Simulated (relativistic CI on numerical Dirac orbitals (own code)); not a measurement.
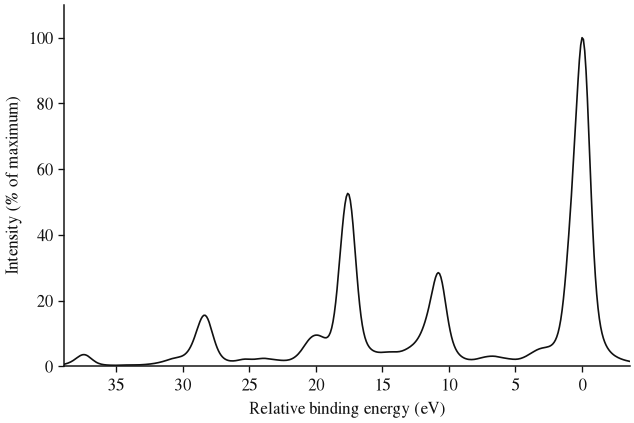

2p photoemission of nominal Ni³⁺ (d⁷) with U_dd = 8.2, U_pd = 10.3, 10Dq = 1 (ligand 1), V(eg) = 4, V(t2g) = −1.86 eV, final-state hopping scaled by 0.9. Charge-transfer multiplet model of a cubic metal–ligand cluster, up to 3 ligand holes (L), atomic integrals computed for Dirac–Coulomb–Breit ions and scaled by 0.7, 300 K, Voigt broadening (Lorentzian 0.6 eV, Gaussian 0.8 eV). Energies are counted from the highest peak in the lower part of the range.

Q: Estimate the charge-transfer energy Δ and the make-up of the ground state.

A: Δ = 1.6 eV, below U_dd, on the charge-transfer side of the Zaanen–Sawatzky–Allen scheme. The ground state is 37 % d⁷, 52 % d⁸L and 10 % d⁹L², with 7.73 d electrons and S = 0.51. The main maxima lie at 0.0 eV (100), 10.8 eV (29), 17.6 eV (53), 19.9 eV (10) and 28.3 eV (16), heights in % of the largest. The features below about 15 eV belong to the 2p₃/₂ hole, those above mostly to the 2p₁/₂ hole.
